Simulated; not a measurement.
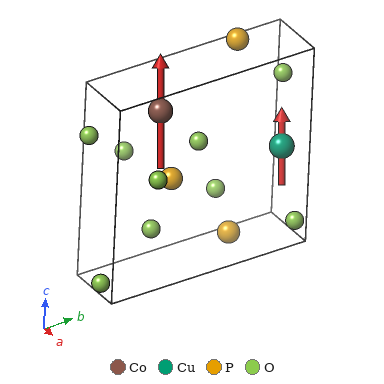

Structure drawing (spheres-only), viewed slightly off an axis. The simulation cell is drawn as a box. Arrows are the site magnetic moments above 0.25 μB (those induced on non-metal atoms are left out); longer means larger, and red and blue are up and down (without spin-orbit coupling the axis itself is arbitrary).

This is the lowest state found for CoCuP2O6. Method used: DFT, PAW plane waves, PBE+U. It ran with 420 eV cutoff, a 4×4×4 sampling of the Brillouin zone, Fermi-Dirac smearing of 0.1 eV, U_eff = 3.89 eV on Cu d, collinear spins.

Describe the spin arrangement.

Answer. Ferromagnetic (within this cell). Site moments: 1 Co +2.5 μB and 1 Cu +0.5 μB. The net spin moment of the whole cell is 3.9 μB, including what lies between the atoms and on sites without an arrow.

The model was built from a known structure type with a point defect put in, with the atoms shaken. The atoms were relaxed in a fixed cell with DFT, PAW plane waves, PBE+U.

The run behind this (10 atoms in its input) needed 5.3 min on 2 threads of Intel Xeon 6975P-C (Granite Rapids), with a peak memory of 0.75 GiB. Launch command: `dft run input.yaml --threads 2 --pin off --max-ram 4096MiB --backend cpu --events-out ev --progress --plain --runs-dir out`. The host was shared, and the program was a development build.
